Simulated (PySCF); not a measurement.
Input

```
{"job": {"kind": "sp", "xc": "wB97X", "basis": "ma-def2-SVP", "d3": "d3bj", "grid": 2}, "charge": -1, "multiplicity": 1}
C      2.066508     0.622499    -1.626839
C      1.525676    -0.096584    -0.808263
C      0.841236    -0.932481     0.148169
P     -0.502633    -0.110406     1.212858
C     -1.654137     0.536426    -0.076278
O      0.127489     1.057583     1.925581
O     -1.163290    -1.269450     1.919535
H      2.539269     1.281149    -2.327969
H      1.544168    -1.316988     0.905772
H      0.377972    -1.803658    -0.342744
H     -2.089275    -0.281840    -0.670657
H     -2.467018     1.057260     0.453621
H     -1.144848     1.254857    -0.736038
```

Launched as:

```sh
OMP_NUM_THREADS=1 python redox_run.py task.json out
```

Geometry: PBE0-D3(BJ)/def2-SVP.

Level of theory: DFT single point, gas phase, functional wB97X (PySCF 2.14.0, density-fitted response routines).

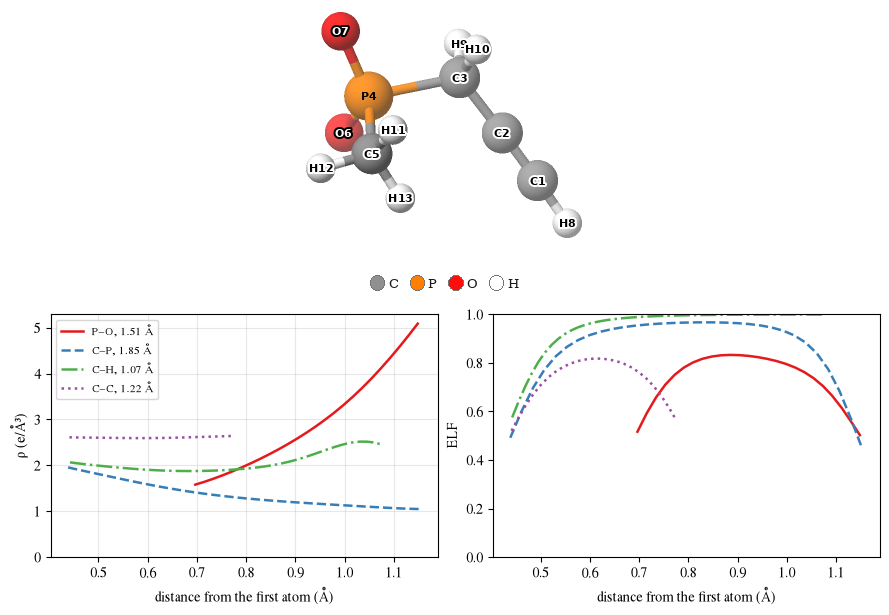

C4H6O2P (charge −1). Electron density and electron localisation function along straight lines between neighbouring atoms. The curves leave out the atomic cores. The structure is drawn too.

### Compare the contacts.

P–O (1.51 Å): ρ is about 1.8 e/Å³ halfway; the ELF peaks at about 0.85 between the atoms (a short, strongly polar bond).
C–P (1.85 Å): ρ is about 1.2 e/Å³ halfway; the ELF peaks at about 0.95 between the atoms, as expected for localised, covalent bonding.
C–H (1.07 Å): ρ is about 2 e/Å³ halfway; the ELF climbs to about 1 towards the hydrogen, as it does in any bond to H (an ordinary covalent bond to hydrogen).
C–C (1.22 Å): ρ is about 2.6 e/Å³ halfway; the ELF peaks at about 0.80 between the atoms: a short, multiple covalent bond.

Cost: the PySCF run behind this (13 atoms in its input) took 9.1 s of wall time on one thread of Intel Xeon 6975P-C, with a peak memory of 0.63 GiB. The host was shared with other jobs.
